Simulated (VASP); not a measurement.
**OH on Ni(111): which site?**

Aim: adsorption energies of OH on the high-symmetry sites of Ni(111), at a coverage of 1/4.

Method: PBE, spin-polarised from a ferromagnetic start (one magnetic atom a cell); plane waves and PAW (Ni), in the first sound run; inputs show where later runs differ, in VASP 6.6.1.

## 1. The starting structure

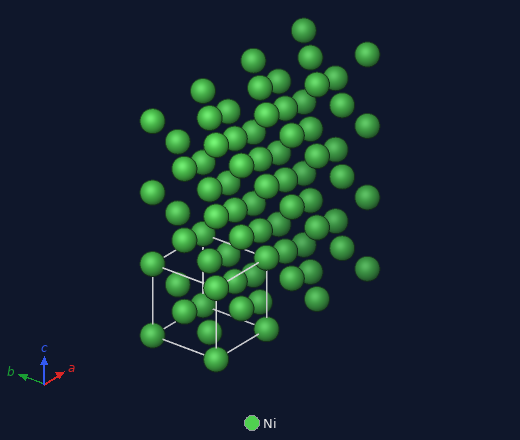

The starting structure, seen from a free direction (nickel green). 3×1×3 cells are drawn. This picture shows the conventional cell, with its axes. Some periodic images of atoms are drawn too.

## 2. The bulk reference, job relaxation, k-mesh 19×19×19

The bulk crystal is relaxed first, so that the slabs are cut at this functional's lattice.

INCAR reads:

```
SYSTEM = Ni
PREC = Accurate
ENCUT = 570
EDIFF = 1E-06
NELM = 120
ISMEAR = 1
SIGMA = 0.15
LREAL = .FALSE.
ALGO = Normal
GGA = PE
NBANDS = 12
ISPIN = 2
MAGMOM = 1
LASPH = .TRUE.
LMAXMIX = 4
LORBIT = 11
LWAVE = .FALSE.
LCHARG = .FALSE.
KPAR = 4
IBRION = 2
NSW = 30
ISIF = 3
EDIFFG = -0.01
POTIM = 0.4
```

POSCAR reads:

```
Ni
1.0
    0.0000000000      1.7600000000      1.7600000000
    1.7600000000      0.0000000000      1.7600000000
    1.7600000000      1.7600000000      0.0000000000
Ni
1
Direct
    0.0000000000      0.0000000000      0.0000000000
```

KPOINTS reads:

```
Automatic mesh
0
Gamma
19 19 19
0 0 0
```

PAW data sets: Ni (PBE family, release 64).

Run with:

```bash
mpirun -np 4 vasp_std
```

What it wrote:

```text
[banner, memory and clock lines left out]
running    4 mpi-ranks, on    1 nodes
 distrk:  each k-point on    1 cores,    4 groups
 distr:  one band on    1 cores,    1 groups

 POSCAR found type information on POSCAR Ni
 POSCAR found :  1 types and       1 ions
 LDA part: xc-table for (Slater+PW92), standard interpolation
 POSCAR, INCAR and KPOINTS ok, starting setup
 FFT: planning ... GRIDC
 FFT: planning ... GRID_SOFT
 FFT: planning ... GRID
 WAVECAR not read
 entering main loop
       N       E                     dE             d eps       ncg     rms          rms(c)
DAV:   1     0.333442055839E+02    0.33344E+02   -0.48189E+03 10848   0.114E+03
DAV:   2    -0.521687186086E+01   -0.38561E+02   -0.36250E+02 11180   0.181E+02
DAV:   3    -0.648672669495E+01   -0.12699E+01   -0.12567E+01 12092   0.359E+01
DAV:   4    -0.649679935251E+01   -0.10073E-01   -0.10071E-01 12120   0.292E+00
DAV:   5    -0.649699618415E+01   -0.19683E-03   -0.19683E-03 12556   0.385E-01    0.992E+00
DAV:   6    -0.582394098888E+01    0.67306E+00   -0.14605E+01 13508   0.508E+01    0.608E+00
DAV:   7    -0.548640598677E+01    0.33754E+00   -0.25534E+00 13300   0.197E+01    0.191E+00
DAV:   8    -0.547207744186E+01    0.14329E-01   -0.15553E-02 14328   0.111E+00    0.990E-01
DAV:   9    -0.546927858915E+01    0.27989E-02   -0.23143E-03 15868   0.380E-01    0.270E-01
DAV:  10    -0.546871138698E+01    0.56720E-03   -0.68648E-04 15100   0.192E-01    0.432E-02
DAV:  11    -0.546870733102E+01    0.40560E-05   -0.69226E-05 13488   0.867E-02    0.222E-02
DAV:  12    -0.546870816255E+01   -0.83153E-06   -0.21692E-06  9896   0.127E-02
   1 F= -.54687082E+01 E0= -.54685275E+01  d E =-.546871E+01  mag=     0.6421
 curvature:   0.00 expect dE= 0.000E+00 dE for cont linesearch  0.000E+00
 trial: gam= 0.00000 g(F)=  0.387E-63 g(S)=  0.100E-03 ort = 0.000E+00 (trialstep = 0.100E+01)
 search vector abs. value=  0.100E-03
 bond charge predicted
       N       E                     dE             d eps       ncg     rms          rms(c)
DAV:   1    -0.547086684399E+01   -0.21595E-02   -0.28697E-02 13376   0.239E+00    0.401E-01
DAV:   2    -0.546946745237E+01    0.13994E-02   -0.30601E-02 13432   0.214E+00    0.235E-01
DAV:   3    -0.546874651052E+01    0.72094E-03   -0.48542E-03 13328   0.895E-01    0.628E-02
DAV:   4    -0.546870883006E+01    0.37680E-04   -0.28865E-05 12132   0.426E-02    0.357E-02
DAV:   5    -0.546870208456E+01    0.67455E-05   -0.12077E-05 14004   0.236E-02    0.804E-03
DAV:   6    -0.546870178941E+01    0.29516E-06   -0.36167E-07  5764   0.471E-03
   2 F= -.54687018E+01 E0= -.54685145E+01  d E =0.637314E-05  mag=     0.6408
 trial-energy change:    0.000006  1 .order   -0.000001   -0.000100    0.000098
 step:   0.4501(harm=  0.5048)  dis= 0.00000  next Energy=    -5.468730 (dE=-0.219E-04)
 bond charge predicted
       N       E                     dE             d eps       ncg     rms          rms(c)
DAV:   1    -0.546938206270E+01   -0.67998E-03   -0.86266E-03 13368   0.131E+00    0.220E-01
DAV:   2    -0.546895447008E+01    0.42759E-03   -0.93046E-03 13456   0.117E+00    0.128E-01
DAV:   3    -0.546873619092E+01    0.21828E-03   -0.14728E-03 13308   0.494E-01    0.349E-02
DAV:   4    -0.546872480156E+01    0.11389E-04   -0.92924E-06 12100   0.241E-02    0.197E-02
DAV:   5    -0.546872315804E+01    0.16435E-05   -0.36105E-06 10120   0.132E-02    0.455E-03
DAV:   6    -0.546872366513E+01   -0.50709E-06   -0.19603E-07  5616   0.414E-03
   3 F= -.54687237E+01 E0= -.54685420E+01  d E =-.155026E-04  mag=     0.6420
 curvature:  -0.25 expect dE=-0.420E-08 dE for cont linesearch -0.420E-08
 trial: gam=-0.01279 g(F)=  0.299E-69 g(S)=  0.169E-07 ort = 0.130E-05 (trialstep = 0.890E+00)
 search vector abs. value=  0.103E-09
 reached required accuracy - stopping structural energy minimisation
```

It took 22 s on 4 MPI ranks of Intel Xeon Platinum 8488C (Sapphire Rapids), shared host; peak memory 0.65 GiB; 83 s of CPU time.

The logs omit lines about the potential files and the build; timing stands in the text.

OUTCAR, selected parts (step 2):

```text
ion  position               nearest neighbor table
   1  0.000  0.000  0.000-

  LATTYP: Found a face centered cubic cell.
 ALAT       =     3.5200000000

 Subroutine GETGRP returns: Found 48 space group operations
 (whereof 48 operations were pure point group operations)

The static configuration has the point symmetry O_h .

 Found    220 irreducible k-points:

   k-points           NKPTS =    220   k-points in BZ     NKDIM =    220   number of bands    NBANDS=     12

   dimension x,y,z NGX =    20 NGY =   20 NGZ =   20
   dimension x,y,z NGXF=    40 NGYF=   40 NGZF=   40

   ENCUT  =  570.0 eV  41.89 Ry    6.47 a.u.   4.85  4.85  4.85*2*pi/ulx,y,z

   NELECT =      10.0000    total number of electrons

 k-points in reciprocal lattice and weights: Automatic mesh
   0.00000000  0.00000000  0.00000000       0.000
   0.05263158  0.00000000  0.00000000       0.001
   0.10526316  0.00000000  0.00000000       0.001
   0.15789474  0.00000000  0.00000000       0.001
   0.21052632  0.00000000  0.00000000       0.001
   0.26315789  0.00000000  0.00000000       0.001
   0.31578947  0.00000000  0.00000000       0.001
   0.36842105  0.00000000  0.00000000       0.001
   0.42105263  0.00000000  0.00000000       0.001
[...]
-0.31578947  0.47368421  0.21052632       0.003
  -0.26315789  0.47368421  0.21052632       0.003

 average (electrostatic) potential at core
       1 -82.0174

 E-fermi :   9.3796

 spin component 1
 k-point     1 :       0.0000    0.0000    0.0000
  band No.  band energies     occupation
    ...
      2       6.9217      1.00000
      3       6.9217      1.00000
      4       6.9217      1.00000
      5       8.1036      1.00000
      6       8.1036      1.00000
      7      33.0872      0.00000
      8      36.9412      0.00000
      9      36.9412      0.00000
     10      36.9412      0.00000
     11      39.8743      0.00000
    ...

 k-point     2 :       0.0526    0.0000    0.0000
  band No.  band energies     occupation
    ...
      2       6.8937      1.00000
      3       6.9460      1.00000
      4       6.9460      1.00000
      5       8.0932      1.00000
      6       8.0932      1.00000
      7      32.7523      0.00000
      8      35.4824      0.00000
      9      36.6706      0.00000
     10      36.6706      0.00000
     11      40.2706      0.00000
    ...

 k-point     3 :       0.1053    0.0000    0.0000
  band No.  band energies     occupation
    ...
      2       6.8171      1.00000
      3       7.0111      1.00000
      4       7.0111      1.00000
      5       8.0693      1.00000
      6       8.0693      1.00000
      7      31.0926      0.00000
      8      34.2930      0.00000
      9      36.1215      0.00000
     10      36.1215      0.00000
     11      41.0745      0.00000
    ...

 k-point     4 :       0.1579    0.0000    0.0000
  band No.  band energies     occupation
    ...
      2       6.7143      1.00000
      3       7.0916      1.00000
      4       7.0916      1.00000
      5       8.0564      1.00000
      6       8.0564      1.00000
      7      28.4907      0.00000
      8      33.8905      0.00000
      9      35.5612      0.00000
     10      35.5612      0.00000
     11      41.0224      0.00000
    ...

 k-point     5 :       0.2105    0.0000    0.0000
  band No.  band energies     occupation
    ...
      2       6.6247      1.00000
      3       7.1465      1.00000
      4       7.1465      1.00000
      5       8.0921      1.00000
      6       8.0921      1.00000
      7      25.7725      0.00000
      8      33.5204      0.00000
      9      35.0769      0.00000
     10      35.0769      0.00000
     11      41.1474      0.00000
    ...

 k-point     6 :       0.2632    0.0000    0.0000
  band No.  band energies     occupation
    ...
      2       6.6160      1.00000
      3       7.1455      1.00000
      4       7.1455      1.00000
      5       8.2003      1.00000
      6       8.2003      1.00000
      7      23.1334      0.00000
      8      33.0570      0.00000
      9      34.6896      0.00000
     10      34.6896      0.00000
     11      40.0826      0.00000
    ...

  Total       -0.0003816     -0.0003816     -0.0003816      0.0000000      0.0000000      0.0000000
  in kB       -0.0561556     -0.0561556     -0.0561556      0.0000000      0.0000000      0.0000000
  external PRESSURE =      -0.0561556 kB  Pullay stress =       0.0000000 kB

  energy-cutoff  :      570.00
  volume of cell :       10.89
      direct lattice vectors                 reciprocal lattice vectors
    -0.000000000  1.759099771  1.759099771    -0.284236294  0.284236294  0.284236294
     1.759099771 -0.000000000  1.759099771     0.284236294 -0.284236294  0.284236294
     1.759099771  1.759099771 -0.000000000     0.284236294  0.284236294 -0.284236294

 POSITION                                       TOTAL-FORCE (eV/Angst)
 -----------------------------------------------------------------------------------
      0.00000      0.00000      0.00000         0.000000      0.000000      0.000000
 -----------------------------------------------------------------------------------
    total drift:                                0.000000     -0.000000     -0.000000

  FREE ENERGIE OF THE ION-ELECTRON SYSTEM (eV)
  ---------------------------------------------------
  free  energy   TOTEN  =        -5.4687236651 eV

  energy  without entropy=       -5.4681786625  energy(sigma->0) =       -5.46854200

 reached required accuracy - stopping structural energy minimisation

 total charge
# of ion       s       p       d       tot
------------------------------------------
    1        0.498   0.497   8.313   9.308

 magnetization (x)
# of ion       s       p       d       tot
------------------------------------------
    1       -0.006  -0.025   0.686   0.654

[... 6 further parts left out ...]
```

CONTCAR:

```
Ni
   1.00000000000000
    -0.0000000000000000    1.7590997706436848    1.7590997706436848
     1.7590997706436848   -0.0000000000000000    1.7590997706436848
     1.7590997706436848    1.7590997706436848   -0.0000000000000000
  Ni
     1
Direct
     0.0000000000000000    0.0000000000000000    0.0000000000000000
```

The cell holds one magnetic atom, so no antiferromagnetic order fits into it. The run keeps the 48 symmetry operations of its start, so it cannot find a distortion of lower symmetry.

Little changed from the start: no atom moved by 0.005 Å and no cell edge by 0.1 %.

Numbers from this step:

```yaml
electronic_cycles: 24
electrons: 10
free_energy_toten: -5.469 eV
energy_at_zero_smearing: -5.469 eV
fermi_energy: 9.380 eV
moment_of_the_cell_from_the_last_line_of_the_log: 0.64 μB
metallic: yes
```

Spin moment in the PAW sphere by atom:

```csv
atom,spin moment in the PAW sphere (μB)
Ni1,0.654
```

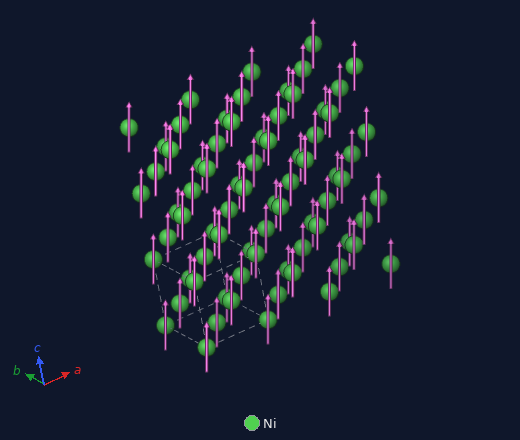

Spin moment in the PAW sphere as arrows, the longest 0.654 μB. Up and down stand for the sign. Arrows give size and sign along the axis of quantisation, drawn up and down the page. 3×1×3 conventional cells are drawn. Some periodic images of atoms are drawn too.

The run ended after 3 ionic steps, 0.000 eV below its first step, once forces and stress met EDIFFG = -0.01.

Energy at zero smearing: -5.46854 eV.

## 3. The bulk reference, job self-consistent run, k-mesh 23×23×23

INCAR reads:

```
SYSTEM = Ni
PREC = Normal
ENCUT = 440
EDIFF = 1E-06
NELM = 120
ISMEAR = 1
SIGMA = 0.15
LREAL = .FALSE.
ALGO = Fast
GGA = PE
NBANDS = 12
ISPIN = 2
MAGMOM = 1
LASPH = .TRUE.
LMAXMIX = 4
LORBIT = 11
LWAVE = .FALSE.
LCHARG = .FALSE.
KPAR = 4
```

POSCAR reads:

```
Ni
1.0
    0.0000000000      1.7590997706      1.7590997706
    1.7590997706      0.0000000000      1.7590997706
    1.7590997706      1.7590997706      0.0000000000
Ni
1
Direct
    0.0000000000      0.0000000000      0.0000000000
```

KPOINTS reads:

```
Automatic mesh
0
Gamma
23 23 23
0 0 0
```

Run with:

```bash
mpirun -np 4 vasp_std
```

What it wrote:

```text
[... set-up lines as in an earlier step ...]
 entering main loop
       N       E                     dE             d eps       ncg     rms          rms(c)
DAV:   1     0.277837432126E+02    0.27784E+02   -0.40826E+03 18252   0.948E+02
DAV:   2    -0.554235222190E+01   -0.33326E+02   -0.31273E+02 18576   0.159E+02
DAV:   3    -0.648878521529E+01   -0.94643E+00   -0.94124E+00 20220   0.304E+01
DAV:   4    -0.649604416455E+01   -0.72589E-02   -0.72576E-02 20088   0.234E+00
[...]
RMM:   8    -0.547287102637E+01    0.19317E-01   -0.65589E-03 25833   0.637E-01    0.964E-01
RMM:   9    -0.547080889515E+01    0.20621E-02   -0.84709E-04 25301   0.271E-01    0.226E-01
RMM:  10    -0.547024715782E+01    0.56174E-03   -0.25615E-04 23255   0.213E-01    0.531E-02
WARNING in EDDRMM: call to ZHEGV failed, returncode =   6  3     12
RMM:  11    -0.547023634638E+01    0.10811E-04   -0.65970E-05 26606   0.601E-02    0.299E-02
RMM:  12    -0.547023918481E+01   -0.28384E-05   -0.99206E-06 24410   0.244E-02    0.927E-03
WARNING in EDDRMM: call to ZHEGV failed, returncode =   6  3     12
RMM:  13    -0.547023869266E+01    0.49216E-06   -0.12681E-06 17042   0.939E-03
   1 F= -.54702387E+01 E0= -.54700209E+01  d E =-.653302E-03  mag=     0.6136
```

It took 7 s on 4 MPI ranks; peak memory 0.62 GiB; 26 s of CPU time.

From OUTCAR (step 3):

```text
  Total       -0.0235000     -0.0235000     -0.0235000     -0.0000000      0.0000000     -0.0000000
  in kB       -3.4584159     -3.4584159     -3.4584159     -0.0000000      0.0000000     -0.0000000
  external PRESSURE =      -3.4584159 kB  Pullay stress =       0.0000000 kB

 POSITION                                       TOTAL-FORCE (eV/Angst)
 -----------------------------------------------------------------------------------
      0.00000      0.00000      0.00000         0.000000     -0.000000      0.000000
 -----------------------------------------------------------------------------------
    total drift:                               -0.000000     -0.000000     -0.000000

  FREE ENERGIE OF THE ION-ELECTRON SYSTEM (eV)
  ---------------------------------------------------
  free  energy   TOTEN  =        -5.4702386927 eV

  energy  without entropy=       -5.4695853909  energy(sigma->0) =       -5.47002093

 magnetization (x)
# of ion       s       p       d       tot
------------------------------------------
    1       -0.007  -0.025   0.658   0.626

[... 3 further parts left out ...]
[key lines of the parts left out:]
E-fermi :   9.3695
```

This step gave:

- electronic cycles: 13
- free energy (TOTEN): -5.470 eV
- energy at zero smearing: -5.470 eV
- Fermi energy: 9.370 eV
- moment of the cell, from the last line of the log: 0.61 μB

Energy at zero smearing: -5.47002 eV.

The run ends at a pressure of -0.35 GPa.

(Part 1 of 8 ends here.)

[Lines on the potential files, build, host, timing and source positions are cut from VASP's logs without a mark.]

[Logs are printed without paths, hosts, clocks, repeated set-up lines and the standing remarks that a program may print on its own settings, such as how far it seeks lower states.]

[Hosts, paths, dates, database ids (printed as entryN), source tags and the programs' standing remarks are cut or masked in the printed files.]

[Runs that stopped without an error message from VASP are left out.]

[In band tables of VASP the shares of atoms and orbitals are scaled to a sum of 1 inside the atoms' spheres.]
